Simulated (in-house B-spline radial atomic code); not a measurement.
The Pu⁷⁹⁺ ion in the configuration [Ne] 3s2 3p3 (open shells shared over both j by 2j + 1). The calculation used an in-house B-spline radial code at this level: Dirac-Coulomb LDA (Slater, PW92), spherical fractional occupations, Fermi nucleus, basis-set limit.

Wanted: the number of electrons inside radius r (solid) and the radial density 4πr²ρ (dashed).

The count levels off at 15 electrons. Half of them lie within 0.0557 bohr, 90 % within 0.159 bohr and 99 % within 0.237 bohr. The radial density has minima at 0.019 and 0.10 bohr, where the count stands at 2.1 and 10.9; these part the shells that the density resolves.

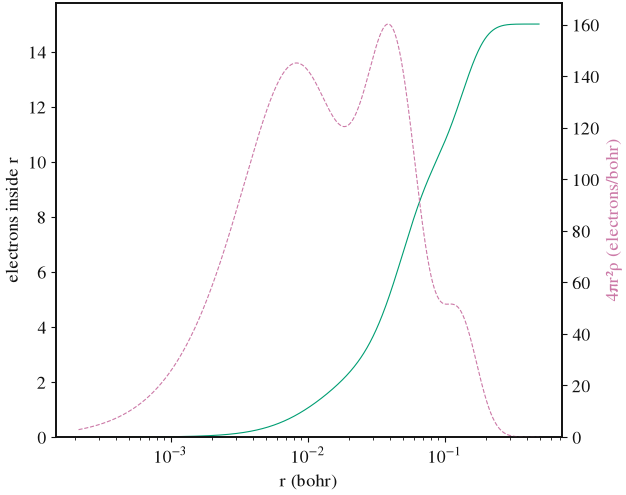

Run time: the run behind this took 0.52 s of wall time on one thread (processor not recorded).
